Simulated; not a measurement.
AlNH$_{3}$F: several calculations on one system

### Relaxation

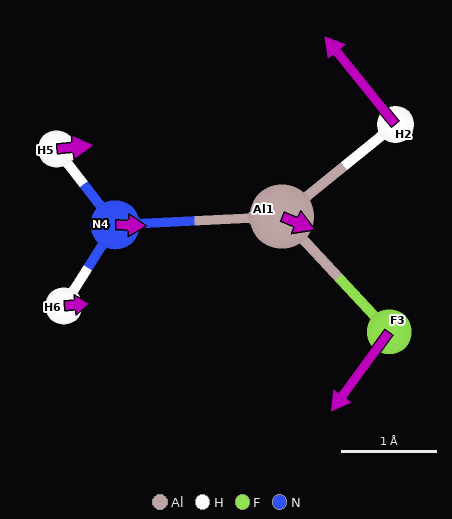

A relaxation of AlNH3F. The starting structure is drawn; purple arrows show the displacements, 3 times their true length. The two geometries are superimposed by the best rigid fit.

A ball-and-stick model, seen face on.

The run was meant to prepare an end point of a later path (reaction) calculation, from a guessed geometry; whether the relaxed structure still is that end point isn't judged here.

Level of theory: RKS B3LYP/def2-mTZVP.

Input
```yaml
crystal:
  periodic: [false, false, false]
  atoms:
    - { symbol: Al, position_ang: [0.055442, -0.044468, 0.136429] }
    - { symbol: H, position_ang: [0.629892, -0.430621, 1.510731] }
    - { symbol: F, position_ang: [1.60178, 0.42407, -0.250902] }
    - { symbol: "N", position_ang: [-1.419137, 0.00551, -0.821726] }
    - { symbol: H, position_ang: [-2.326806, -0.305301, -0.503996] }
    - { symbol: H, position_ang: [-1.484171, 0.350811, -1.769637] }
basis:
  gaussian: { orbitals: def2-mTZVP }
hamiltonian:
  xc: b3lyp
relax:
  f_tol: 0.03
  max_steps: 50
```

Launched with:
```bash
dft run input.yaml --threads 1 --pin off --max-ram 2048MiB --backend cpu --events-out ev --progress --plain --runs-dir out
```

### What happened in the run?

Over 5 geometry steps the energy falls by 14.3 kcal/mol. The largest force component goes from 1.4 to 0.015 eV/Å. H2 moves most after the best rigid fit: 0.41 Å. By element the largest moves are H 0.41 Å, F 0.36 Å, Al 0.13 Å, N 0.11 Å. Near-neighbour distances that change, for instance: Al1–H2 1.539 → 1.567 Å, Al1–N4 1.759 → 1.764 Å. Among the angles between lasting bonds that change: H2–Al1–F3 86.1° → 119.7°, H2–Al1–N4 143.8° → 122.8°, F3–Al1–N4 130.2° → 117.5°.

### Relaxation

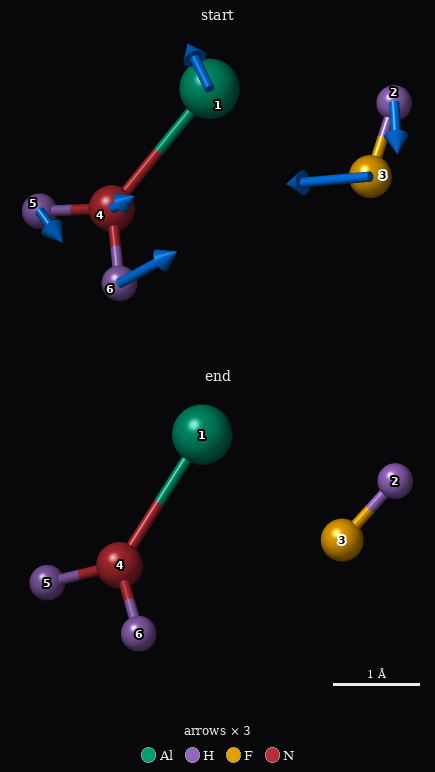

The structure of AlNH₃F before (top) and after (bottom) a relaxation, at one scale. The blue arrows give the displacements, 3 times their true length.

A ball-and-stick model, seen at a tilt.

The run was meant to prepare an end point of a later path (reaction) calculation, from a guessed geometry; whether the relaxed structure still is that end point isn't judged here.

All numbers below come from RKS B3LYP/def2-mTZVP.

The input:
```yaml
crystal:
  periodic: [false, false, false]
  atoms:
    - { symbol: Al, position_ang: [-0.936282, -0.575751, 0.649359] }
    - { symbol: H, position_ang: [1.71778, 0.006437, 1.137481] }
    - { symbol: F, position_ang: [1.753773, 0.427782, 0.307846] }
    - { symbol: "N", position_ang: [-1.668547, -0.05901, -0.919341] }
    - { symbol: H, position_ang: [-2.61916, -0.254924, -1.220495] }
    - { symbol: H, position_ang: [-1.190563, 0.455467, -1.65395] }
basis:
  gaussian: { orbitals: def2-mTZVP }
hamiltonian:
  xc: b3lyp
relax:
  f_tol: 0.03
  max_steps: 50
```

Command:
```bash
dft run input.yaml --threads 1 --pin off --max-ram 2048MiB --backend cpu --events-out ev --progress --plain --runs-dir out
```

### Describe what moved and what it gained.

The atom that moves furthest after the best rigid fit is F3 (0.41 Å). By element the largest moves are F 0.41 Å, H 0.29 Å, Al 0.24 Å, N 0.11 Å. Among the contacts that change: Al1–F3 2.891 → 2.758 Å. Over 12 accepted moves (16 points after the start) the energy falls by 0.013 eV. Largest force component: 0.28 eV/Å at the start, 0.013 eV/Å at the end. The line search rejected the trial steps at points 1, 4, 7, 9 of the run, counted from 0. The run took 29 s on 1 thread of Intel(R) Xeon(R) Platinum 8488C (Sapphire Rapids), on a shared host, peak memory 0.15 GiB.

Limits of the set-up: the start holds two separate molecules, 2.8 Å apart at their closest, whose relative position is a soft coordinate and is computed without a dispersion correction.

### Path

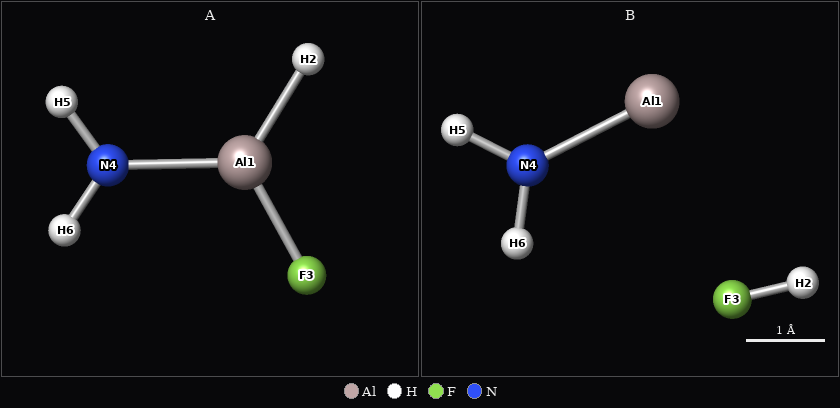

The two relaxed end points of a path for AlNH3F. A ball-and-stick model, seen face on.

Level of theory: RKS B3LYP/def2-mTZVP.

Run with 7 movable images; climbing image; force threshold 0.03 eV/Å; iteration limit 60.

Start:
```xyz
6

Al    0.1827   -0.0239    0.1591
H     0.2611   -0.5517    1.6320
F     1.5560    0.5371   -0.5882
N    -1.3194    0.0064   -0.7661
H    -2.2142   -0.3156   -0.4225
H    -1.4091    0.3478   -1.7135
```

End:
```xyz
6

Al   -1.0802   -0.5461    0.8730
H     1.8937    0.0819    0.8165
F     1.4151    0.2836    0.0402
N    -1.6111   -0.0506   -0.7832
H    -2.5573   -0.1058   -1.1468
H    -1.0031    0.3370   -1.4987
```

Q: Predict the minimum-energy path and its barrier.

A: The energy climbs by 330.3 kJ/mol to image 4 and then falls by 61.5 kJ/mol, so the end point sits at +268.9 kJ/mol. Breaking: Al1–F3 (1.66 → 1.93 at the top → 2.76 Å), Al1–H2 (1.57 → 1.75 at the top → 3.04 Å). Forming: H2–F3 (2.79 → 1.21 at the top → 0.93 Å). The band converged in 28 iterations. The largest component of the band force went from 5.3 to 0.025 eV/Å. The climbing image converged on the top of the path. Its vibrational analysis gives one imaginary mode (1277i cm⁻¹), as a transition state must have.

Energies of the converged images:

| image | path (Å) | E (kJ/mol) |
| --- | --- | --- |
| 0 | 0.00 | 0.0 |
| 1 | 0.46 | 12.8 |
| 2 | 0.93 | 73.3 |
| 3 | 1.39 | 211.4 |
| 4 | 1.86 | 330.3 |
| 5 | 2.20 | 293.6 |
| 6 | 2.53 | 275.1 |
| 7 | 2.87 | 269.8 |
| 8 | 3.21 | 268.9 |

The geometry at the top of the path:

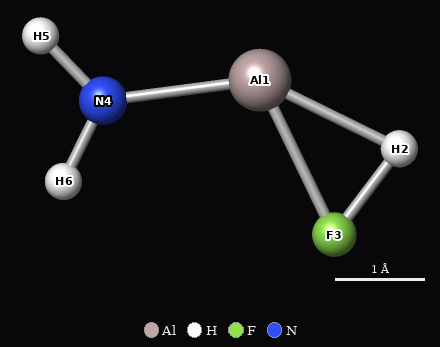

Cost: 4.2 min on 1 thread of Intel(R) Xeon(R) Platinum 8488C (Sapphire Rapids), on a shared host, peak memory 0.14 GiB.
